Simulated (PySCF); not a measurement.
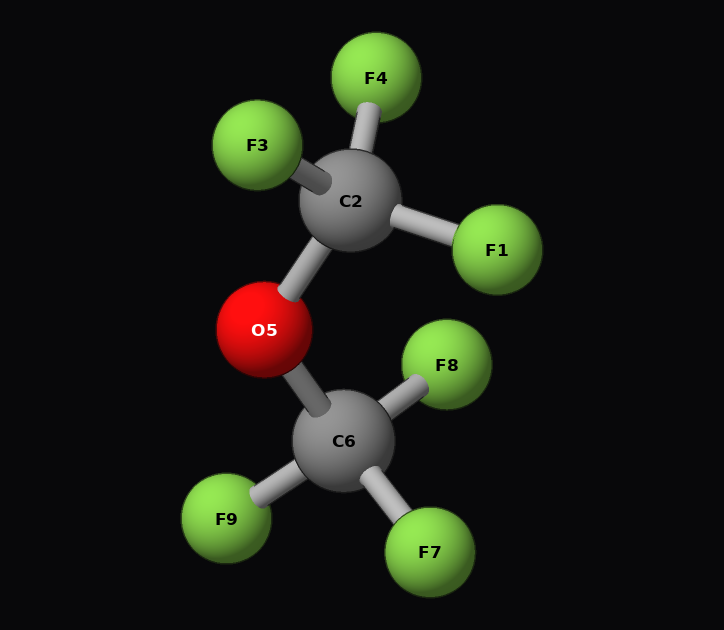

The questions are on isotropic NMR shieldings of the F atoms. Computed geometry: PBE0-D3(BJ)/def2-SVP optimisation. No frequency run is at hand to confirm it as a minimum. Method: GIAO PBE0/pcSseg-1 NMR shielding, non-relativistic, IEF-PCM water (PySCF 2.14.0).

Give the isotropic NMR shieldings of the F atoms atom by atom.

| atom | σ (ppm) |
| --- | --- |
| F1 | 248.9 |
| F3 | 248.0 |
| F4 | 241.5 |
| F7 | 241.7 |
| F8 | 249.1 |
| F9 | 248.1 |

The PBE0/pcSseg-1 NMR shielding run behind this (9 atoms in its input) took 9.9 s (wall time) on one thread of Intel Xeon 6975P-C, with a peak memory of 0.81 GiB. The host was shared with other jobs, which can slow a run.
